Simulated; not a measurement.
# 10 OCS in a periodic box: molecular dynamics

The plan is to see how the packed molecules move, order and perhaps react. The start is relaxed first. Runs: 100 steps of 1 fs under a Langevin thermostat at 500 K; 140 steps of 1.5 fs under a Nosé-Hoover thermostat at 500 K. The molecules were packed at random to 1.202 g/cm³.

Program: an electronic-structure code. Level of theory: DFT PBE+D3(BJ), plane waves, PAW, scalar-relativistic, no spin polarisation. These are calculated values, not measurements.

**1. The system as given**

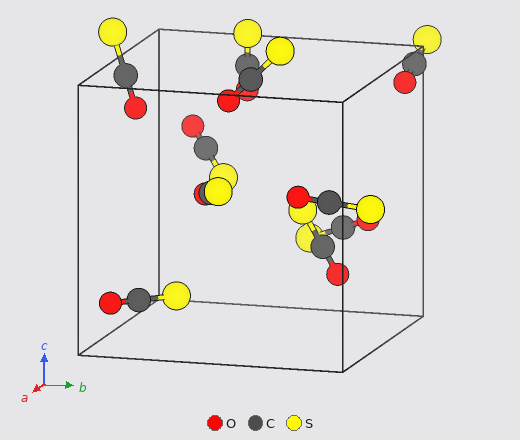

Start, viewed slightly off an axis; oxygen red, carbon dark grey, sulfur yellow. Each atom of the cell is drawn once.

The coordinates stand in the first input below.

**2. Relaxing the start**

The input, input.yaml:

```yaml
crystal:
  lattice:
    - [9.397796, 0.0, 0.0]
    - [0.0, 9.397796, 0.0]
    - [0.0, 0.0, 9.397796]
  atoms:
    - { symbol: O, position: [0.7619206, 0.7450108, 0.5685896] }
    - { symbol: C, position: [0.781205, 0.868709, 0.5608971] }
    - { symbol: S, position: [0.8068132, 1.0329714, 0.5506822] }
    - { symbol: O, position: [0.6502135, 0.4479866, 0.8836789] }
    - { symbol: C, position: [0.6651835, 0.5364519, 0.9713265] }
    - { symbol: S, position: [0.6850627, 0.6539275, 1.0877162] }
    - { symbol: O, position: [0.3493157, 0.7692981, 0.1986801] }
    - { symbol: C, position: [0.3940804, 0.7260822, 0.3075874] }
    - { symbol: S, position: [0.4535247, 0.6686945, 0.4522086] }
    - { symbol: O, position: [1.1098965, 0.9500448, 0.8714648] }
    - { symbol: C, position: [0.9923743, 0.9505538, 0.9152892] }
    - { symbol: S, position: [0.8363132, 0.9512298, 0.973485] }
    - { symbol: O, position: [0.5911174, 0.3416208, 0.5197024] }
    - { symbol: C, position: [0.700126, 0.3960454, 0.5494914] }
    - { symbol: S, position: [0.8448817, 0.4683175, 0.589049] }
    - { symbol: O, position: [0.5024697, 0.0510938, 0.801173] }
    - { symbol: C, position: [0.5103235, 0.0162023, 0.9213945] }
    - { symbol: S, position: [0.5207527, -0.0301311, 1.0810401] }
    - { symbol: O, position: [0.9743504, 0.0998817, 0.1795088] }
    - { symbol: C, position: [0.8754751, 0.1769478, 0.1754119] }
    - { symbol: S, position: [0.7441758, 0.2792862, 0.1699716] }
    - { symbol: O, position: [0.1511086, 0.3664246, 0.8156162] }
    - { symbol: C, position: [0.217086, 0.3873054, 0.9202263] }
    - { symbol: S, position: [0.3046993, 0.4150336, 1.0591411] }
    - { symbol: O, position: [0.1009638, 0.1449227, 0.6569939] }
    - { symbol: C, position: [0.1816185, 0.2194282, 0.5963636] }
    - { symbol: S, position: [0.2887224, 0.3183663, 0.5158509] }
    - { symbol: O, position: [0.1593521, 0.8260296, 0.3656627] }
    - { symbol: C, position: [0.1149944, 0.7177807, 0.3204205] }
    - { symbol: S, position: [0.0560906, 0.5740338, 0.260342] }
basis:
  ecutwfc: 420.0
kpoints:
  mp_grid: { grid: [1, 1, 1] }
hamiltonian:
  xc: pbe
  dispersion: d3bj
scf:
  occupations: { method: fermi_dirac, width: 0.05 }
  lower_state_search: "off"
relax:
  f_tol: 0.3
  max_steps: 15
  adjacent_minimum: "off"
```

Run with:

```console
$ dft run input.yaml --threads 1 --pin off --max-ram 3072MiB --backend cpu --events-out ev --progress --plain --runs-dir out
```

Log, cut to the lines that bear on the results:

```text
Warning: RAYON_NUM_THREADS=1 ignored (pool sized by the plan → 1); use --threads N
[...]
Pseudopotentials: kind: paw
Pseudopotential: O, paw, valence charge 6, recommended cutoff 420 eV (normal), O.paw
Pseudopotential: C, paw, valence charge 4, recommended cutoff 420 eV (normal), C.paw
Pseudopotential: S, paw, valence charge 6, recommended cutoff 420 eV (normal), S.paw
Functional definition: PBE
[...]
Crystal: 30 atoms, lattice volume = 830.000 Å³
Basis set: ecut = 420 eV, 16279 PW (Γ), exchange–correlation on 128×128×128 points (8 copies of the dense FFT grid, shifted against one another)
Bands: 110, of which v1, the nominal top of the filled ones, is band 80 counted from 1 (79 counted from 0)
Symmetry: 1 space group operations
Space group: P1 (ITA 1), of the structure as read, at distance tolerance 9.4e-5 Å
k-points: 1
[...]
SCF iter   1: F=—  HF=-17195.654283 eV  |F-HF|=—  |Δ(HF+E_count)|=         —  Δρ=3.64e-3  dr2=2.20e-1  ethr=1.77e-3  ⟨swp⟩=7.0  Hψ=521  notcnv=0
[...]
relax step   1: F+E_penalty+E_count = -17195.59606147 eV  Δ(F+E_penalty+E_count) = +0.000e0 eV  max|allowed force component| = 1.344e0 eV/Å  Δτ_max = 0.0000 Å  (7 SCF iters, dr2 threshold 1.00e-4 eV, accepted)
[...]
relax step   4: F+E_penalty+E_count = -17197.19976507 eV  Δ(F+E_penalty+E_count) = -2.226e-1 eV  max|allowed force component| = 9.170e-1 eV/Å  Δτ_max = 0.1928 Å  (11 SCF iters, accepted)
[...]
relax step   5: F+E_penalty+E_count = -17197.34962801 eV  Δ(F+E_penalty+E_count) = -1.499e-1 eV  max|allowed force component| = 5.063e-1 eV/Å  Δτ_max = 0.2000 Å  (7 SCF iters, dr2 threshold 1.00e-4 eV, accepted)
```

**3. The log goes on: start relaxed**

The log, continued:

```text
preconditioner: auto → Resta (q_TF=auto, 2.074 Å⁻¹)  ε∞=3.1  [insulator: Δε(μ)=4.534 eV  Ē_g=10.562 eV  σ=0.050 eV  W_gap=1.00  n_scr=122 (ndim 8)  ℏωp=15.3 eV  f_vac=0.280  D(μ)=0.00/eV (n_scr^D=0)  ε∞_Penn≈3.1]
relax step   6: F+E_penalty+E_count = -17197.45311071 eV  Δ(F+E_penalty+E_count) = -1.035e-1 eV  max|allowed force component| = 8.596e-1 eV/Å  Δτ_max = 0.1931 Å  (10 SCF iters, accepted)
preconditioner: auto → Resta (q_TF=auto, 2.074 Å⁻¹)  ε∞=3.1  [insulator: Δε(μ)=4.572 eV  Ē_g=10.554 eV  σ=0.050 eV  W_gap=1.00  n_scr=122 (ndim 8)  ℏωp=15.3 eV  f_vac=0.275  D(μ)=0.00/eV (n_scr^D=0)  ε∞_Penn≈3.1]
relax step   7: F+E_penalty+E_count = -17197.52053419 eV  Δ(F+E_penalty+E_count) = -6.742e-2 eV  max|allowed force component| = 1.054e0 eV/Å  Δτ_max = 0.1945 Å  (7 SCF iters, dr2 threshold 1.00e-4 eV, accepted)
preconditioner: auto → Resta (q_TF=auto, 2.074 Å⁻¹)  ε∞=3.1  [insulator: Δε(μ)=4.603 eV  Ē_g=10.568 eV  σ=0.050 eV  W_gap=1.00  n_scr=122 (ndim 8)  ℏωp=15.3 eV  f_vac=0.271  D(μ)=0.00/eV (n_scr^D=0)  ε∞_Penn≈3.1]
relax step   8: F+E_penalty+E_count = -17197.58147233 eV  Δ(F+E_penalty+E_count) = -6.094e-2 eV  max|allowed force component| = 9.034e-1 eV/Å  Δτ_max = 0.1947 Å  (6 SCF iters, dr2 threshold 1.00e-4 eV, accepted)
preconditioner: auto → Resta (q_TF=auto, 2.074 Å⁻¹)  ε∞=3.1  [insulator: Δε(μ)=4.661 eV  Ē_g=10.580 eV  σ=0.050 eV  W_gap=1.00  n_scr=122 (ndim 8)  ℏωp=15.3 eV  f_vac=0.270  D(μ)=0.00/eV (n_scr^D=0)  ε∞_Penn≈3.1]
relax step   9: F+E_penalty+E_count = -17197.62943665 eV  Δ(F+E_penalty+E_count) = -4.796e-2 eV  max|allowed force component| = 9.315e-1 eV/Å  Δτ_max = 0.1939 Å  (8 SCF iters, dr2 threshold 1.00e-4 eV, accepted)
preconditioner: auto → Resta (q_TF=auto, 2.074 Å⁻¹)  ε∞=3.1  [insulator: Δε(μ)=4.705 eV  Ē_g=10.587 eV  σ=0.050 eV  W_gap=1.00  n_scr=122 (ndim 8)  ℏωp=15.3 eV  f_vac=0.267  D(μ)=0.00/eV (n_scr^D=0)  ε∞_Penn≈3.1]
relax step  10: F+E_penalty+E_count = -17197.66779988 eV  Δ(F+E_penalty+E_count) = -3.836e-2 eV  max|allowed force component| = 8.745e-1 eV/Å  Δτ_max = 0.1943 Å  (6 SCF iters, dr2 threshold 1.00e-4 eV, accepted)
preconditioner: auto → Resta (q_TF=auto, 2.074 Å⁻¹)  ε∞=3.1  [insulator: Δε(μ)=4.713 eV  Ē_g=10.589 eV  σ=0.050 eV  W_gap=1.00  n_scr=122 (ndim 8)  ℏωp=15.3 eV  f_vac=0.266  D(μ)=0.00/eV (n_scr^D=0)  ε∞_Penn≈3.1]
relax step  11: F+E_penalty+E_count = -17197.69919009 eV  Δ(F+E_penalty+E_count) = -3.139e-2 eV  max|allowed force component| = 5.234e-1 eV/Å  Δτ_max = 0.1950 Å  (7 SCF iters, dr2 threshold 1.00e-4 eV, accepted)
preconditioner: auto → Resta (q_TF=auto, 2.074 Å⁻¹)  ε∞=3.1  [insulator: Δε(μ)=4.735 eV  Ē_g=10.583 eV  σ=0.050 eV  W_gap=1.00  n_scr=122 (ndim 8)  ℏωp=15.3 eV  f_vac=0.263  D(μ)=0.00/eV (n_scr^D=0)  ε∞_Penn≈3.1]
relax step  12: F+E_penalty+E_count = -17197.71899069 eV  Δ(F+E_penalty+E_count) = -1.980e-2 eV  max|allowed force component| = 5.668e-1 eV/Å  Δτ_max = 0.1951 Å  (7 SCF iters, dr2 threshold 9.82e-5 eV, accepted)
preconditioner: auto → Resta (q_TF=auto, 2.074 Å⁻¹)  ε∞=3.1  [insulator: Δε(μ)=4.757 eV  Ē_g=10.602 eV  σ=0.050 eV  W_gap=1.00  n_scr=122 (ndim 8)  ℏωp=15.3 eV  f_vac=0.261  D(μ)=0.00/eV (n_scr^D=0)  ε∞_Penn≈3.1]
relax step  13: F+E_penalty+E_count = -17197.73883153 eV  Δ(F+E_penalty+E_count) = -1.984e-2 eV  max|allowed force component| = 4.036e-1 eV/Å  Δτ_max = 0.1089 Å  (6 SCF iters, dr2 threshold 1.00e-4 eV, accepted)
preconditioner: auto → Resta (q_TF=auto, 2.074 Å⁻¹)  ε∞=3.1  [insulator: Δε(μ)=4.771 eV  Ē_g=10.609 eV  σ=0.050 eV  W_gap=1.00  n_scr=122 (ndim 8)  ℏωp=15.3 eV  f_vac=0.261  D(μ)=0.00/eV (n_scr^D=0)  ε∞_Penn≈3.1]
relax step  14: F+E_penalty+E_count = -17197.75713366 eV  Δ(F+E_penalty+E_count) = -1.830e-2 eV  max|allowed force component| = 1.820e-1 eV/Å  Δτ_max = 0.1749 Å  (10 SCF iters, accepted)
Free energy (F): -17197.757134 eV
Harris-Foulkes:  -17197.757134 eV  (|F-HF|=2.97e-8)
Internal energy: -17197.757134 eV  (E = F + TS)
E sigma→0 (E₀):  -17197.757134 eV
Fermi energy:    0.286027 eV
--- Per-component energies (eV) ---
  E_band       = -1440.207850
  E_kinetic    = 3650.009979
  E_local      = -11417.708969  (includes V_loc(G=0)·N_el)
  E_nonlocal   = 1055.061626
  E_hartree    = 4048.527142
  E_xc         = -2146.644247
  E_vxc        = -2350.534027  (∫ρ·V_xc dr)
  E_paw        = -8576.639093  (= ΣΔE_a)
  E_vpaw       = -474.116790  (= ΣTr[D̂ρ^β])
  E_aug_tail   = 0.024383  (compensation charges beyond the density's cutoff)
  E_ewald      = -3808.030409
  E_disp       = -2.357546  (pairwise vdW)
  E_smearing   = -0.000000  (= −TS)
  E_closure    = 0.000000  (closes the sum)
  Σ components = -17197.757134   (vs F -17197.757134, Δ=0.00e0)
--- Forces (eV/Å), atoms counted from 1 ---
  atom   1  O      0.00851592     0.12692670    -0.10164824
  atom   2  C     -0.01029130    -0.02745615     0.02975747
  atom   3  S     -0.00133040    -0.10722029     0.06549290
  atom   4  O     -0.07557939    -0.07006459    -0.10691601
  atom   5  C      0.10461676     0.08236480     0.10282950
[...]
  atom   6  S     -0.01259475    -0.00740287    -0.01727270
  atom   7  O     -0.02298792     0.00755423    -0.01802516
  atom   8  C      0.06848735    -0.04525717     0.08839741
  atom   9  S     -0.04841813     0.05077321    -0.06511108
  atom  10  O     -0.09926629     0.01239766     0.01327482
  atom  11  C     -0.01915405     0.00433315     0.00865401
  atom  12  S      0.13373693    -0.02960775    -0.02810843
  atom  13  O     -0.02661088     0.00915497    -0.01016497
  atom  14  C      0.09805362    -0.00165266     0.07628832
  atom  15  S     -0.08714563     0.00725061    -0.05784503
  atom  16  O      0.01992355     0.00067613     0.06248713
  atom  17  C     -0.01860935    -0.00628967    -0.01548484
  atom  18  S      0.00099237     0.00532086    -0.04413435
  atom  19  O      0.00031364    -0.01537161     0.02229289
  atom  20  C     -0.05345415     0.07017643    -0.04437081
  atom  21  S      0.04894790    -0.07287606     0.02315918
  atom  22  O      0.04502768     0.00619377     0.05956669
  atom  23  C     -0.01201475    -0.01676264     0.00548666
  atom  24  S     -0.04023585     0.01238327    -0.05724212
  atom  25  O      0.02037595     0.02215162    -0.01954601
  atom  26  C     -0.00415023    -0.01254278     0.02624994
  atom  27  S     -0.01074301    -0.00724929    -0.00063802
  atom  28  O     -0.04402364    -0.04219275    -0.06358670
  atom  29  C     -0.08294097    -0.12057280    -0.11584650
  atom  30  S      0.12054373     0.16486921     0.18198693
  max |Σ_I F_I| component: 1.71e-5 eV/Å
--- Relaxed structure (14 steps of the walk, 14 accepted, 0 SCFs on fresh bases) ---
  F+E_penalty+E_count = -17197.75713366 eV   max|allowed force component| = 1.820e-1 eV/Å
  atoms:
    - { symbol: O, position: [0.7034307359756413, 0.7799426975502711, 0.6385658091427105] }
    - { symbol: C, position: [0.713312193098611, 0.8801188609437328, 0.5652548018174995] }
    - { symbol: S, position: [0.7263678408804313, 1.0143201446967454, 0.4669761114714197] }
    - { symbol: O, position: [0.5141929505150553, 0.4520790642089217, 0.822161224182868] }
    - { symbol: C, position: [0.5794100062464121, 0.5197784644744498, 0.9032632377357873] }
    - { symbol: S, position: [0.6670347791114394, 0.6102490614682128, 1.0124400460317664] }
    - { symbol: O, position: [0.2969303355466513, 0.7964972287665057, 0.1701619829833538] }
    - { symbol: C, position: [0.3669712316112331, 0.7439198213995555, 0.25814689602487373] }
    - { symbol: S, position: [0.4605740997482258, 0.6718904697625161, 0.3761693258988443] }
    - { symbol: O, position: [1.2157379085958069, 0.8460879582584806, 0.8453186042703967] }
    - { symbol: C, position: [1.098580279292851, 0.8746649009060703, 0.8750839774197994] }
    - { symbol: S, position: [0.9409521471928771, 0.9131254913983727, 0.9155947112251914] }
    - { symbol: O, position: [0.6516545309908431, 0.3898761816883563, 0.46821086269966883] }
    - { symbol: C, position: [0.7423838346003834, 0.395358653694497, 0.5531965743267758] }
    - { symbol: S, position: [0.8651941770031231, 0.4022861632878543, 0.6657113656678398] }
    - { symbol: O, position: [0.47100058523593835, 0.08237352240036425, 0.7535229842638462] }
    - { symbol: C, position: [0.5092036257411351, 0.07206737469750718, 0.8713122402763716] }
    - { symbol: S, position: [0.5608739301087002, 0.058339293544931066, 1.0294021306706087] }
    - { symbol: O, position: [1.0858359885873863, 0.06720662414018587, 0.26717730278129304] }
    - { symbol: C, position: [0.9993617452975894, 0.1491717499712369, 0.23242620943228962] }
    - { symbol: S, position: [0.8826048345109203, 0.2591602634469906, 0.18560042699911766] }
    - { symbol: O, position: [0.13035660095556195, 0.42748756464130455, 0.8889309793985405] }
    - { symbol: C, position: [0.20153583838277014, 0.408143322882769, 0.9891398582251609] }
    - { symbol: S, position: [0.2959026621192553, 0.38105692282708875, 1.1239313380416693] }
    - { symbol: O, position: [0.13432702213074596, 0.12908262990300004, 0.6369906683165619] }
    - { symbol: C, position: [0.18923366974466174, 0.22797862294052432, 0.5855210277819963] }
    - { symbol: S, position: [0.2622436462150054, 0.36166516041860136, 0.5175109779155677] }
    - { symbol: O, position: [0.08355377737858631, 0.7898001215670409, 0.5073841132139055] }
    - { symbol: C, position: [0.025999773475047193, 0.7264586444392885, 0.41733227338482876] }
    - { symbol: S, position: [-0.0505494502928888, 0.6393627196746245, 0.29652743839944573] }
```

Run time: 91 s. Hardware: 1 thread of Arm Neoverse V1, shared host; peak memory 0.64 GiB.

Relaxation path:

```
step  energy from step 1 (eV/cell)  largest force component (eV/Å)
   1                        0.0000                          1.3436
   2                       -0.9107                          0.5082
   3                       -1.3811                          0.6586
   4                       -1.6037                          0.9170
   5                       -1.7536                          0.5063
   6                       -1.8570                          0.8596
   7                       -1.9245                          1.0536
   8                       -1.9854                          0.9034
   9                       -2.0334                          0.9315
  10                       -2.0717                          0.8745
  11                       -2.1031                          0.5234
  12                       -2.1229                          0.5668
  13                       -2.1428                          0.4036
  14                       -2.1611                          0.1820
```

Step 1 is the start.

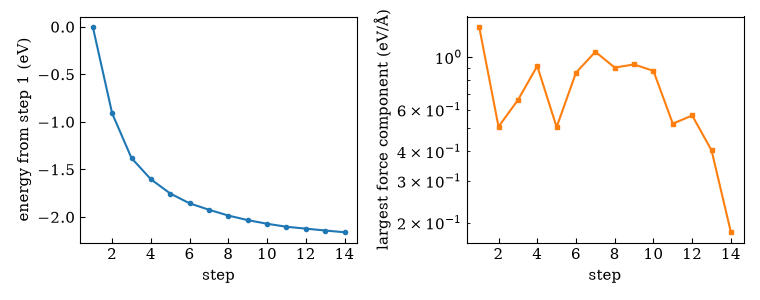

Energy and largest force along the relaxation.

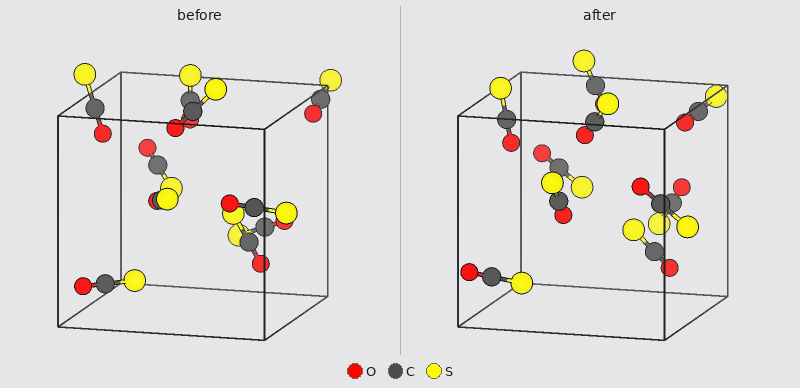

The structure before (left) and after (right), drawn at the same scale. Each atom of the cell is drawn once.

The atom that moved most is O28, by 1.55 Å.

**4. Run 1**

100 steps of 1 fs under a Langevin thermostat at 500 K, from the relaxed start.

The input, input.yaml:

```yaml
crystal:
  lattice:
    - [9.397796, 0.0, 0.0]
    - [0.0, 9.397796, 0.0]
    - [0.0, 0.0, 9.397796]
  atoms:
    - { symbol: O, position: [0.70343074, 0.7799427, 0.63856581] }
    - { symbol: C, position: [0.71331219, 0.88011886, 0.5652548] }
    - { symbol: S, position: [0.72636784, 1.01432014, 0.46697611] }
    - { symbol: O, position: [0.51419295, 0.45207906, 0.82216122] }
    - { symbol: C, position: [0.57941001, 0.51977846, 0.90326324] }
    - { symbol: S, position: [0.66703478, 0.61024906, 1.01244005] }
    - { symbol: O, position: [0.29693034, 0.79649723, 0.17016198] }
    - { symbol: C, position: [0.36697123, 0.74391982, 0.2581469] }
    - { symbol: S, position: [0.4605741, 0.67189047, 0.37616933] }
    - { symbol: O, position: [1.21573791, 0.84608796, 0.8453186] }
    - { symbol: C, position: [1.09858028, 0.8746649, 0.87508398] }
    - { symbol: S, position: [0.94095215, 0.91312549, 0.91559471] }
    - { symbol: O, position: [0.65165453, 0.38987618, 0.46821086] }
    - { symbol: C, position: [0.74238383, 0.39535865, 0.55319657] }
    - { symbol: S, position: [0.86519418, 0.40228616, 0.66571137] }
    - { symbol: O, position: [0.47100059, 0.08237352, 0.75352298] }
    - { symbol: C, position: [0.50920363, 0.07206737, 0.87131224] }
    - { symbol: S, position: [0.56087393, 0.05833929, 1.02940213] }
    - { symbol: O, position: [1.08583599, 0.06720662, 0.2671773] }
    - { symbol: C, position: [0.99936175, 0.14917175, 0.23242621] }
    - { symbol: S, position: [0.88260483, 0.25916026, 0.18560043] }
    - { symbol: O, position: [0.1303566, 0.42748756, 0.88893098] }
    - { symbol: C, position: [0.20153584, 0.40814332, 0.98913986] }
    - { symbol: S, position: [0.29590266, 0.38105692, 1.12393134] }
    - { symbol: O, position: [0.13432702, 0.12908263, 0.63699067] }
    - { symbol: C, position: [0.18923367, 0.22797862, 0.58552103] }
    - { symbol: S, position: [0.26224365, 0.36166516, 0.51751098] }
    - { symbol: O, position: [0.08355378, 0.78980012, 0.50738411] }
    - { symbol: C, position: [0.02599977, 0.72645864, 0.41733227] }
    - { symbol: S, position: [-0.05054945, 0.63936272, 0.29652744] }
basis:
  ecutwfc: 420.0
kpoints:
  mp_grid: { grid: [1, 1, 1] }
hamiltonian:
  xc: pbe
  dispersion: d3bj
scf:
  occupations: { method: fermi_dirac, width: 0.05 }
  lower_state_search: "off"
md:
  timestep: 1
  n_steps: 100
  ensemble: nvt_langevin
  temperature: 500.0
  initial_velocities: maxwell_boltzmann
  seed: 958225
  friction: 0.02
```

Run with:

```console
$ dft run input.yaml --threads 1 --pin off --max-ram 3072MiB --backend cpu --events-out ev --progress --plain --runs-dir out
```

Log, cut to the lines that bear on the results:

```text
Warning: md: disabling space-group detection — thermal motion breaks the input geometry's symmetry, so no spatial operation reduces the k-mesh or symmetrises the density; time reversal is kept, so that k and −k are solved as one point where they differ and the mesh holds both, and exact [...]
Warning: RAYON_NUM_THREADS=1 ignored (pool sized by the plan → 1); use --threads N
[...]
[... 3 set-up lines as earlier in the session ...]
[...]
Bands: 110, of which v1, the nominal top of the filled ones, is band 80 counted from 1 (79 counted from 0)
[... 1 set-up line as earlier in the session ...]
k-points: 1
[...]
SCF iter   1: F=—  HF=-17197.816496 eV  |F-HF|=—  |Δ(HF+E_count)|=         —  Δρ=4.00e-3  dr2=2.90e-1  ethr=1.77e-3  ⟨swp⟩=7.0  Hψ=521  notcnv=0  defer=2
[...]
md step     0: t =     0.00 fs  T =   483.3 K  F+E_penalty+E_count = -17197.75713369 eV  E_kin = 1.874270 eV  (12 SCF iters)
[...]
md step     2: t =     2.00 fs  T =   487.4 K  F+E_penalty+E_count = -17197.54337298 eV  E_kin = 1.889918 eV  (10 SCF iters)
[...]
md step     3: t =     3.00 fs  T =   409.0 K  F+E_penalty+E_count = -17197.34786691 eV  E_kin = 1.585870 eV  (10 SCF iters)
```

**5. More of the same log: dynamics from the start**

Output, continued, cut to the lines that bear on the results:

```text
md step     4: t =     4.00 fs  T =   393.8 K  F+E_penalty+E_count = -17197.24029823 eV  E_kin = 1.527131 eV  (8 SCF iters)
[...]
md step    20: t =    20.00 fs  T =   382.1 K  F+E_penalty+E_count = -17197.06067576 eV  E_kin = 1.481627 eV  (9 SCF iters)
[...]
md step    36: t =    36.00 fs  T =   333.8 K  F+E_penalty+E_count = -17197.13957122 eV  E_kin = 1.294294 eV  (7 SCF iters)
[...]
  atom   3  S     -0.03041633    -1.02094034     0.62020891
  atom   4  O      0.19567664    -0.17919644    -0.41063712
  atom   5  C     -0.41985025     0.08207285     0.32681210
  atom   6  S      0.37987259     0.14752051     0.06673299
  atom   7  O      0.77650746    -0.14798694     0.87048946
  atom   8  C     -0.88273060    -0.12784365    -0.92424889
[...]
--- MD trajectory: 100 steps, t = 0.0 → 100.0 fs ---
  final state: T = 375.4 K   F+E_penalty+E_count = -17196.81556561 eV   E_kin = 1.455777 eV
```

Run time: 11 min. Hardware: 1 thread of Arm Neoverse V1, shared host; peak memory 0.71 GiB.

(Part 1 of 3 ends here.)
